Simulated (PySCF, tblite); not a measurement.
# SrSi2F10, a cluster of ions: infrared bands, NMR shifts, interaction energy, core binding energies and electronic excitations, part 2 of 4

tblite 0.8.0 and PySCF 2.14.0. Atoms count from 0, parts from 1. Earlier steps stand in the parts before.

## 5. Interaction energy: PBE0-D3(BJ)/def2-SVP

What the job is given:

```
{"job": {"kind": "inter", "xc": "PBE0", "basis": "def2-SVP", "disp": "d3bj", "pairs": true}, "charge": 0, "multiplicity": 1, "parts": [{"atoms": "0-0", "charge": 2, "multiplicity": 1}, {"atoms": "1-6", "charge": -1, "multiplicity": 1}, {"atoms": "7-12", "charge": -1, "multiplicity": 1}]}
Sr     0.977483     0.159434     0.056946
F      1.497973    -3.057617    -1.364475
Si     0.487637    -2.755225    -2.523027
F     -0.791813    -3.643023    -2.436712
F      0.083996    -1.225680    -2.425424
F     -0.270627    -1.327843     0.536418
F      1.189874    -2.963581    -3.905097
F      2.870388     1.481497     0.329378
Si     3.006149     1.464455    -1.306206
F      4.200692     1.073098    -2.262851
F      1.400317     1.507993    -1.693933
F      2.711590    -0.292389    -1.106087
F      3.202077     3.041578    -1.419733
```

With the program's defaults for keys left out, this is: PBE0-D3(BJ)/def2-SVP interaction energy, counterpoise and uncorrected, gas phase.

The program printed:

```text
part 1, own basis, geometry of the cluster
coarse grid: 8088 points
cycle   1  E = -29.3739100941  dE = -1.040e+01  |g| = 1.479e+00  |ddm| = 3.145e+00
cycle   2  E = -30.0399579128  dE = -6.660e-01  |g| = 2.093e-01  |ddm| = 2.465e+00
cycle   3  E = -30.0559555650  dE = -1.600e-02  |g| = 1.011e-02  |ddm| = 4.095e-01
cycle   4  E = -30.0559912921  dE = -3.573e-05  |g| = 9.698e-05  |ddm| = 1.956e-02
cycle   5  E = -30.0559912956  dE = -3.498e-09  |g| = 1.692e-06  |ddm| = 1.844e-04
final grid: 14048 points
cycle   6  E = -30.0559913126  dE = -1.293e-12  |g| = 2.263e-07  |ddm| = 3.898e-06
converged SCF energy = -30.0559913126

part 2, own basis, geometry of the cluster
coarse grid: 7056 points
cycle   1  E = -787.4500618758  dE =  5.256e-01  |g| = 1.287e+00  |ddm| = 2.545e+00
cycle   2  E = -776.1530445052  dE =  1.130e+01  |g| = 4.620e+00  |ddm| = 8.975e+00
cycle   3  E = -787.5438197217  dE = -1.139e+01  |g| = 1.070e+00  |ddm| = 8.863e+00
cycle   4  E = -787.7212944945  dE = -1.775e-01  |g| = 1.710e-01  |ddm| = 7.757e-01
cycle   5  E = -787.7285396527  dE = -7.245e-03  |g| = 3.455e-02  |ddm| = 3.550e-01
cycle   6  E = -787.7288147137  dE = -2.751e-04  |g| = 1.917e-02  |ddm| = 1.129e-01
cycle   7  E = -787.7288714032  dE = -5.669e-05  |g| = 4.018e-03  |ddm| = 1.477e-02
cycle   8  E = -787.7288736851  dE = -2.282e-06  |g| = 1.629e-03  |ddm| = 3.672e-03
final grid: 69952 points
cycle   9  E = -787.8247472437  dE = -1.450e-05  |g| = 3.785e-03  |ddm| = 9.047e-03
cycle  10  E = -787.8247441932  dE =  3.050e-06  |g| = 5.730e-03  |ddm| = 1.122e-02
cycle  11  E = -787.8247496672  dE = -5.474e-06  |g| = 3.141e-04  |ddm| = 6.969e-03
cycle  12  E = -787.8247496791  dE = -1.182e-08  |g| = 1.696e-04  |ddm| = 5.506e-04
cycle  13  E = -787.8247496839  dE = -4.834e-09  |g| = 1.898e-05  |ddm| = 1.894e-04
cycle  14  E = -787.8247496840  dE = -8.004e-11  |g| = 8.767e-06  |ddm| = 3.980e-05
converged SCF energy = -787.8247496840

part 3, own basis, geometry of the cluster
coarse grid: 7056 points
cycle   1  E = -787.6455556110  dE =  4.686e-01  |g| = 1.164e+00  |ddm| = 2.573e+00
cycle   2  E = -787.5101398588  dE =  1.354e-01  |g| = 1.499e+00  |ddm| = 1.742e+00
cycle   3  E = -787.8633772198  dE = -3.532e-01  |g| = 4.422e-02  |ddm| = 1.007e+00
cycle   4  E = -787.8635815019  dE = -2.043e-04  |g| = 3.029e-02  |ddm| = 4.864e-02
cycle   5  E = -787.8637228702  dE = -1.414e-04  |g| = 3.275e-03  |ddm| = 1.848e-02
cycle   6  E = -787.8637247055  dE = -1.835e-06  |g| = 1.008e-03  |ddm| = 3.614e-03
final grid: 69952 points
cycle   7  E = -787.9578029032  dE = -1.093e-05  |g| = 2.546e-03  |ddm| = 7.086e-03
cycle   8  E = -787.9578019827  dE =  9.205e-07  |g| = 3.541e-03  |ddm| = 3.680e-03
cycle   9  E = -787.9578039483  dE = -1.966e-06  |g| = 1.464e-04  |ddm| = 2.130e-03
cycle  10  E = -787.9578039502  dE = -1.879e-09  |g| = 9.752e-05  |ddm| = 1.366e-04
cycle  11  E = -787.9578039517  dE = -1.468e-09  |g| = 1.037e-05  |ddm| = 6.448e-05
cycle  12  E = -787.9578039517  dE = -1.774e-11  |g| = 3.015e-06  |ddm| = 8.373e-06
converged SCF energy = -787.9578039517

part 1, own basis, relaxed alone: E = -30.0559913126 (as before)

part 2, own basis, relaxed alone
coarse grid: 7056 points
cycle   1  E = -787.6835756459  dE =  4.685e-01  |g| = 1.143e+00  |ddm| = 2.575e+00
cycle   2  E = -787.5711559306  dE =  1.124e-01  |g| = 1.433e+00  |ddm| = 1.643e+00
cycle   3  E = -787.8899224028  dE = -3.188e-01  |g| = 1.588e-02  |ddm| = 9.331e-01
cycle   4  E = -787.8899711510  dE = -4.875e-05  |g| = 8.962e-03  |ddm| = 2.677e-02
cycle   5  E = -787.8899825341  dE = -1.138e-05  |g| = 3.438e-03  |ddm| = 7.752e-03
cycle   6  E = -787.8899843925  dE = -1.858e-06  |g| = 5.349e-04  |ddm| = 2.519e-03
final grid: 69952 points
cycle   7  E = -787.9825740192  dE = -9.791e-06  |g| = 6.981e-04  |ddm| = 6.857e-03
cycle   8  E = -787.9825740460  dE = -2.680e-08  |g| = 6.724e-04  |ddm| = 8.751e-04
cycle   9  E = -787.9825741119  dE = -6.596e-08  |g| = 1.509e-04  |ddm| = 4.565e-04
cycle  10  E = -787.9825741154  dE = -3.457e-09  |g| = 3.832e-05  |ddm| = 1.140e-04
cycle  11  E = -787.9825741156  dE = -1.896e-10  |g| = 1.326e-05  |ddm| = 2.812e-05
converged SCF energy = -787.9825741156

part 3, own basis, relaxed alone: E = -787.9825741156 (as before)

cluster
final grid: 153936 points
cycle   1  E = -1606.5911014517  dE = -1.640e-01  |g| = 3.988e-01  |ddm| = 2.052e+00
cycle   2  E = -1606.5685868858  dE =  2.251e-02  |g| = 5.552e-01  |ddm| = 7.645e-01
cycle   3  E = -1606.6213591454  dE = -5.277e-02  |g| = 4.436e-02  |ddm| = 4.143e-01
cycle   4  E = -1606.6216646557  dE = -3.055e-04  |g| = 9.950e-03  |ddm| = 4.243e-02
cycle   5  E = -1606.6216787615  dE = -1.411e-05  |g| = 3.868e-03  |ddm| = 8.962e-03
cycle   6  E = -1606.6216811823  dE = -2.421e-06  |g| = 5.120e-04  |ddm| = 2.990e-03
cycle   7  E = -1606.6216812295  dE = -4.711e-08  |g| = 2.187e-04  |ddm| = 6.752e-04
cycle   8  E = -1606.6216812371  dE = -7.623e-09  |g| = 6.502e-05  |ddm| = 1.758e-04
cycle   9  E = -1606.6216812378  dE = -7.444e-10  |g| = 9.162e-06  |ddm| = 5.976e-05
converged SCF energy = -1606.6216812378

part 1 in the basis of the cluster
final grid: 153936 points
cycle   1  E = -30.0560286381  dE = -3.710e-05  |g| = 6.378e-04  |ddm| = 2.140e-02
cycle   2  E = -30.0560287527  dE = -1.146e-07  |g| = 2.231e-04  |ddm| = 1.180e-03
cycle   3  E = -30.0560287668  dE = -1.410e-08  |g| = 2.971e-05  |ddm| = 4.539e-04
cycle   4  E = -30.0560287671  dE = -2.653e-10  |g| = 2.077e-06  |ddm| = 4.772e-05
converged SCF energy = -30.0560287671

part 2 in the basis of the cluster
final grid: 153936 points
cycle   1  E = -787.8648192795  dE = -4.008e-02  |g| = 2.941e-01  |ddm| = 1.478e+00
cycle   2  E = -787.8329577373  dE =  3.186e-02  |g| = 5.240e-01  |ddm| = 6.905e-01
cycle   3  E = -787.8813541917  dE = -4.840e-02  |g| = 1.294e-02  |ddm| = 4.353e-01
cycle   4  E = -787.8814252913  dE = -7.110e-05  |g| = 7.860e-03  |ddm| = 4.613e-02
cycle   5  E = -787.8814364261  dE = -1.113e-05  |g| = 3.546e-03  |ddm| = 9.000e-03
cycle   6  E = -787.8814389767  dE = -2.551e-06  |g| = 3.487e-04  |ddm| = 4.539e-03
cycle   7  E = -787.8814390033  dE = -2.661e-08  |g| = 2.207e-04  |ddm| = 7.248e-04
cycle   8  E = -787.8814390120  dE = -8.692e-09  |g| = 3.578e-05  |ddm| = 2.267e-04
cycle   9  E = -787.8814390122  dE = -2.701e-10  |g| = 4.787e-06  |ddm| = 5.052e-05
converged SCF energy = -787.8814390122

part 3 in the basis of the cluster
final grid: 153936 points
cycle   1  E = -787.9816149537  dE = -2.383e-02  |g| = 6.449e-02  |ddm| = 8.270e-01
cycle   2  E = -787.9814674830  dE =  1.475e-04  |g| = 7.378e-02  |ddm| = 8.683e-02
cycle   3  E = -787.9823124867  dE = -8.450e-04  |g| = 9.883e-03  |ddm| = 5.065e-02
cycle   4  E = -787.9823274147  dE = -1.493e-05  |g| = 2.973e-03  |ddm| = 8.208e-03
cycle   5  E = -787.9823285987  dE = -1.184e-06  |g| = 1.066e-03  |ddm| = 2.307e-03
cycle   6  E = -787.9823287862  dE = -1.875e-07  |g| = 1.197e-04  |ddm| = 8.536e-04
cycle   7  E = -787.9823287882  dE = -1.932e-09  |g| = 4.976e-05  |ddm| = 1.074e-04
cycle   8  E = -787.9823287886  dE = -4.018e-10  |g| = 3.852e-06  |ddm| = 3.598e-05
converged SCF energy = -787.9823287886

parts 1 and 2 in the basis of the cluster
final grid: 153936 points
cycle   1  E = -818.3800405334  dE = -9.430e-02  |g| = 5.348e-01  |ddm| = 2.014e+00
cycle   2  E = -818.3102294996  dE =  6.981e-02  |g| = 8.515e-01  |ddm| = 1.104e+00
cycle   3  E = -818.4377247738  dE = -1.275e-01  |g| = 5.455e-02  |ddm| = 5.785e-01
cycle   4  E = -818.4385095529  dE = -7.848e-04  |g| = 6.115e-03  |ddm| = 8.490e-02
cycle   5  E = -818.4385147596  dE = -5.207e-06  |g| = 4.257e-03  |ddm| = 8.047e-03
cycle   6  E = -818.4385175594  dE = -2.800e-06  |g| = 7.464e-04  |ddm| = 2.751e-03
cycle   7  E = -818.4385176601  dE = -1.007e-07  |g| = 1.675e-04  |ddm| = 7.354e-04
cycle   8  E = -818.4385176642  dE = -4.066e-09  |g| = 7.526e-05  |ddm| = 1.527e-04
cycle   9  E = -818.4385176651  dE = -9.595e-10  |g| = 1.253e-05  |ddm| = 6.071e-05
converged SCF energy = -818.4385176651

parts 1 and 3 in the basis of the cluster
final grid: 153936 points
cycle   1  E = -818.4391916956  dE = -1.117e-01  |g| = 2.109e-01  |ddm| = 1.488e+00
cycle   2  E = -818.4395631750  dE = -3.715e-04  |g| = 2.192e-01  |ddm| = 3.490e-01
cycle   3  E = -818.4470128857  dE = -7.450e-03  |g| = 3.595e-02  |ddm| = 1.607e-01
cycle   4  E = -818.4472110831  dE = -1.982e-04  |g| = 6.699e-03  |ddm| = 2.890e-02
cycle   5  E = -818.4472176219  dE = -6.539e-06  |g| = 2.060e-03  |ddm| = 5.183e-03
cycle   6  E = -818.4472182859  dE = -6.640e-07  |g| = 3.550e-04  |ddm| = 1.649e-03
cycle   7  E = -818.4472183046  dE = -1.872e-08  |g| = 1.615e-04  |ddm| = 4.219e-04
cycle   8  E = -818.4472183088  dE = -4.152e-09  |g| = 2.442e-05  |ddm| = 1.166e-04
cycle   9  E = -818.4472183089  dE = -1.075e-10  |g| = 3.223e-06  |ddm| = 2.350e-05
converged SCF energy = -818.4472183089

parts 2 and 3 in the basis of the cluster
final grid: 153936 points
cycle   1  E = -1575.7150223437  dE = -5.908e-02  |g| = 3.397e-01  |ddm| = 1.904e+00
cycle   2  E = -1575.6732426110  dE =  4.178e-02  |g| = 6.021e-01  |ddm| = 9.224e-01
cycle   3  E = -1575.7372619305  dE = -6.402e-02  |g| = 2.343e-02  |ddm| = 5.599e-01
cycle   4  E = -1575.7373937624  dE = -1.318e-04  |g| = 1.453e-02  |ddm| = 5.494e-02
cycle   5  E = -1575.7374266664  dE = -3.290e-05  |g| = 6.024e-03  |ddm| = 1.841e-02
cycle   6  E = -1575.7374346787  dE = -8.012e-06  |g| = 8.317e-04  |ddm| = 9.239e-03
cycle   7  E = -1575.7374348279  dE = -1.492e-07  |g| = 3.479e-04  |ddm| = 1.415e-03
cycle   8  E = -1575.7374348545  dE = -2.657e-08  |g| = 1.230e-04  |ddm| = 7.063e-04
cycle   9  E = -1575.7374348573  dE = -2.814e-09  |g| = 4.061e-05  |ddm| = 1.805e-04
cycle  10  E = -1575.7374348576  dE = -2.947e-10  |g| = 5.852e-06  |ddm| = 4.727e-05
converged SCF energy = -1575.7374348576

Interaction energy (kcal/mol)
  counterpoise     -444.104
  uncorrected      -495.109
  dispersion part    -3.665
  deformation       114.708
  binding          -329.396

Decomposition of the uncorrected value (kcal/mol)
  electrostatic    -531.950
  Pauli             162.622
  orbital          -122.116
  dispersion         -3.665

Charge of each part in the cluster: 1.856 -0.914 -0.942

Pairs (kcal/mol): 1-2 -315.620, 1-3 -258.097, 2-3 78.306
  two-body sum -495.411, many-body rest 51.307
```

Wall time 2.7 min (1 thread of Arm Neoverse N1, shared host); peak memory 0.6 GiB.

Contacts at this geometry (a selection, picked against the atoms' radii; other short pairs can be missing):

```csv
atoms,distance (Å),kind (by distance and angle),angle (°)
Sr0···F5,2.00,bonding distance,–
Sr0···F11,2.14,bonding distance,–
Sr0···F10,2.25,bonding distance,–
Sr0···F7,2.33,bonding distance,–
Sr0···F4,2.98,coordination,–
```

The decomposition goes in steps from the parts' own densities: electrostatics between them unchanged, then the rise on making their orbitals orthogonal (called Pauli here; it holds the exchange-correlation between the parts too, so it can be small or negative at long range), then orbital relaxation, then the dispersion term. Charges of the parts share the cluster's density out in proportion to the parts' own densities.

The SCF energies in the log hold no dispersion term; the tabulated energies do.

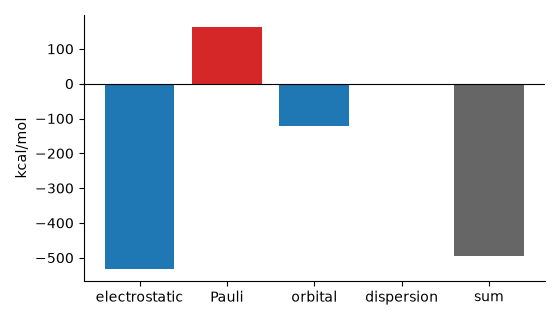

The terms of the uncorrected interaction energy.

The parts:

```csv
part,SMILES,deformation (kcal/mol),HOMO alone (eV),charge in the cluster (e)
1,[Sr+2],0.00,-38.65,1.856
2,F[Si-](F)(F)(F)F,99.16,-4.36,-0.914
3,F[Si-](F)(F)(F)F,15.55,-4.36,-0.942
```

The parts are deformed by 114.7 kcal/mol, far from their own shapes, so the interaction energy overstates the binding by that much, and the relaxed parts may be other isomers.

## 6. Core-electron binding energies: SCAN, X2C

Same as in step 5 but for these lines:

```diff
@@ -1,2 +1,2 @@
-{"job": {"kind": "inter", "xc": "PBE0", "basis": "def2-SVP", "disp": "d3bj", "pairs": true}, "charge": 0, "multiplicity": 1, "parts": [{"atoms": "0-0", "charge": 2, "multiplicity": 1}, {"atoms": "1-6", "charge": -1, "multiplicity": 1}, {"atoms": "7-12", "charge": -1, "multiplicity": 1}]}
+{"job": {"kind": "xps", "holes": 3}, "charge": 0, "multiplicity": 1, "parts": [{"atoms": "0-0", "charge": 2, "multiplicity": 1}, {"atoms": "1-6", "charge": -1, "multiplicity": 1}, {"atoms": "7-12", "charge": -1, "multiplicity": 1}]}
 Sr     0.977483     0.159434     0.056946
```

With the program's defaults for keys left out, this is: delta-SCF UKS SCAN, pcX-2 on the ionised atom, pcseg-1 elsewhere (x2c-SVPall past Kr), spin-free X2C.

The program printed:

```text
ground state, core basis on atom 5 (F), 257 functions
  cycle   1  E = -4758.46688407  |g| = 1.54e+00
  cycle   2  E = -4756.80518893  |g| = 3.48e+00
  cycle   3  E = -4758.75899261  |g| = 7.22e-01
  cycle   4  E = -4758.84243456  |g| = 1.79e-01
  cycle   5  E = -4758.84455191  |g| = 5.82e-02
  cycle   6  E = -4758.84503846  |g| = 1.79e-02
  cycle   7  E = -4758.84507755  |g| = 7.90e-03
  cycle   8  E = -4758.84508960  |g| = 1.37e-03
  cycle   9  E = -4758.84508377  |g| = 7.57e-04
  cycle  10  E = -4758.84508663  |g| = 2.12e-04
  E(ground) = -4758.91485046 Eh
hole in F 1s of atom 5
  cycle   1  E = -4732.60084002  |g| = 2.59e+00
  cycle   2  E = -4732.70311081  |g| = 2.06e+00
  cycle   3  E = -4733.49342563  |g| = 1.99e-01
  cycle   4  E = -4733.49907005  |g| = 6.18e-02
  cycle   5  E = -4733.49987335  |g| = 3.48e-02
  cycle   6  E = -4733.50022647  |g| = 7.43e-03
  cycle   7  E = -4733.50024387  |g| = 3.24e-03
  cycle   8  E = -4733.50024566  |g| = 1.41e-03
  cycle   9  E = -4733.50024884  |g| = 2.97e-04
  E(ion) = -4733.58211731 Eh   <S^2> = 0.7568   hole on atom = 1.000   binding energy = 689.339 eV
ground state, core basis on atom 10 (F), 257 functions
  cycle   1  E = -4758.84866719  |g| = 1.47e-01
  cycle   2  E = -4758.84504992  |g| = 1.80e-01
  cycle   3  E = -4758.84947490  |g| = 5.74e-02
  cycle   4  E = -4758.84997584  |g| = 1.35e-02
  cycle   5  E = -4758.85000287  |g| = 2.19e-03
  cycle   6  E = -4758.85000205  |g| = 4.29e-04
  E(ground) = -4758.91997731 Eh
hole in F 1s of atom 10
  cycle   1  E = -4732.45083951  |g| = 2.59e+00
  cycle   2  E = -4732.39752645  |g| = 2.13e+00
  cycle   3  E = -4733.26150003  |g| = 4.81e-01
  cycle   4  E = -4733.24842227  |g| = 5.07e-01
  cycle   5  E = -4733.33096302  |g| = 9.42e-02
  cycle   6  E = -4733.33361115  |g| = 3.64e-02
  cycle   7  E = -4733.33401192  |g| = 5.78e-03
  cycle   8  E = -4733.33401947  |g| = 3.93e-03
  cycle   9  E = -4733.33402251  |g| = 1.14e-03
  cycle  10  E = -4733.33402451  |g| = 3.08e-04
  E(ion) = -4733.41186087 Eh   <S^2> = 0.7562   hole on atom = 1.000   binding energy = 694.111 eV
ground state, core basis on atom 11 (F), 257 functions
  cycle   1  E = -4758.84508297  |g| = 1.73e-01
  cycle   2  E = -4758.83983284  |g| = 2.29e-01
  cycle   3  E = -4758.84726575  |g| = 4.44e-02
  cycle   4  E = -4758.84750737  |g| = 1.80e-02
  cycle   5  E = -4758.84755048  |g| = 1.88e-03
  cycle   6  E = -4758.84755279  |g| = 6.40e-04
  cycle   7  E = -4758.84755170  |g| = 1.38e-04
  E(ground) = -4758.91756679 Eh
hole in F 1s of atom 11
  cycle   1  E = -4732.49053815  |g| = 2.59e+00
  cycle   2  E = -4732.50380097  |g| = 2.10e+00
  cycle   3  E = -4733.34078128  |g| = 3.75e-01
  cycle   4  E = -4733.33900808  |g| = 3.56e-01
  cycle   5  E = -4733.37867301  |g| = 5.98e-02
  cycle   6  E = -4733.37952779  |g| = 3.37e-02
  cycle   7  E = -4733.37988967  |g| = 5.90e-03
  cycle   8  E = -4733.37989229  |g| = 3.52e-03
  cycle   9  E = -4733.37990334  |g| = 7.71e-04
  cycle  10  E = -4733.37990366  |g| = 1.95e-04
  E(ion) = -4733.45821826 Eh   <S^2> = 0.7564   hole on atom = 1.000   binding energy = 692.784 eV

== part 2 alone, relaxed ==
ground state, core basis on atom 4 (F), 119 functions
  cycle   1  E = -789.71565205  |g| = 1.13e+00
  cycle   2  E = -789.44518565  |g| = 1.80e+00
  cycle   3  E = -789.90552775  |g| = 6.33e-02
  cycle   4  E = -789.90569057  |g| = 5.47e-02
  cycle   5  E = -789.90607952  |g| = 4.78e-03
  cycle   6  E = -789.90608171  |g| = 3.64e-03
  cycle   7  E = -789.90608049  |g| = 1.36e-03
  cycle   8  E = -789.90608060  |g| = 8.38e-05
  E(ground) = -789.91584628 Eh
hole in F 1s of atom 4
  cycle   1  E = -763.79599088  |g| = 2.58e+00
  cycle   2  E = -763.84220178  |g| = 2.07e+00
  cycle   3  E = -764.63631700  |g| = 3.41e-01
  cycle   4  E = -764.64187695  |g| = 2.80e-01
  cycle   5  E = -764.66587492  |g| = 2.56e-02
  cycle   6  E = -764.66592911  |g| = 2.17e-02
  cycle   7  E = -764.66607300  |g| = 2.85e-03
  cycle   8  E = -764.66607512  |g| = 6.68e-04
  cycle   9  E = -764.66607531  |g| = 1.72e-04
  E(ion) = -764.68465568 Eh   <S^2> = 0.7564   hole on atom = 1.000   binding energy = 686.576 eV

== part 3 alone, relaxed ==
ground state, core basis on atom 3 (F), 119 functions
  cycle   1  E = -789.71826159  |g| = 1.13e+00
  cycle   2  E = -789.45567769  |g| = 1.78e+00
  cycle   3  E = -789.90627814  |g| = 5.66e-02
  cycle   4  E = -789.90637645  |g| = 5.18e-02
  cycle   5  E = -789.90672039  |g| = 4.45e-03
  cycle   6  E = -789.90672180  |g| = 2.41e-03
  cycle   7  E = -789.90672191  |g| = 1.29e-03
  cycle   8  E = -789.90672239  |g| = 9.17e-05
  E(ground) = -789.91532254 Eh
hole in F 1s of atom 3
  cycle   1  E = -763.76526829  |g| = 2.58e+00
  cycle   2  E = -763.79426233  |g| = 2.08e+00
  cycle   3  E = -764.60443244  |g| = 3.60e-01
  cycle   4  E = -764.61213030  |g| = 2.94e-01
  cycle   5  E = -764.63853199  |g| = 2.97e-02
  cycle   6  E = -764.63856095  |g| = 2.80e-02
  cycle   7  E = -764.63880510  |g| = 2.68e-03
  cycle   8  E = -764.63880673  |g| = 6.78e-04
  cycle   9  E = -764.63880706  |g| = 1.89e-04
  E(ion) = -764.65528513 Eh   <S^2> = 0.7564   hole on atom = 1.000   binding energy = 687.361 eV
ground state, core basis on atom 4 (F), 119 functions
  cycle   1  E = -789.90504651  |g| = 1.41e-01
  cycle   2  E = -789.90306697  |g| = 1.43e-01
  cycle   3  E = -789.90566412  |g| = 5.35e-02
  cycle   4  E = -789.90607209  |g| = 8.77e-03
  cycle   5  E = -789.90608005  |g| = 1.23e-03
  cycle   6  E = -789.90608158  |g| = 3.53e-04
  E(ground) = -789.91584687 Eh
hole in F 1s of atom 4
  cycle   1  E = -763.79592178  |g| = 2.58e+00
  cycle   2  E = -763.84203399  |g| = 2.07e+00
  cycle   3  E = -764.63627953  |g| = 3.41e-01
  cycle   4  E = -764.64184829  |g| = 2.80e-01
  cycle   5  E = -764.66587419  |g| = 2.56e-02
  cycle   6  E = -764.66592828  |g| = 2.17e-02
  cycle   7  E = -764.66607312  |g| = 2.84e-03
  cycle   8  E = -764.66607564  |g| = 6.68e-04
  cycle   9  E = -764.66607483  |g| = 1.72e-04
  E(ion) = -764.68465568 Eh   <S^2> = 0.7564   hole on atom = 1.000   binding energy = 686.576 eV
```

It took 2 min on 1 thread of Arm Neoverse N1, shared host; peak memory 0.5 GiB.

Atoms past Kr, which the light-atom basis doesn't hold, take an all-electron relativistic set.

The holes in one table. −ε is the ground-state orbital energy:

```csv
hole,stands for,ΔSCF (eV),−ε (eV),⟨S²⟩
F1s on F5,F5,689.34,663.7,0.757
F1s on F10,F10,694.11,667.9,0.756
F1s on F11,F11,692.78,666.8,0.756
```

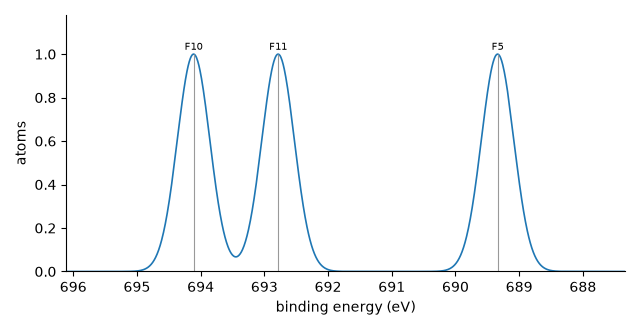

The F1s photoelectron lines, weighted by the number of atoms. Only 3 of the 10 F atoms are covered by sound results. Lines are broadened to a width of 0.60 eV (Gaussian).

(Part 2 of 4 ends here.)
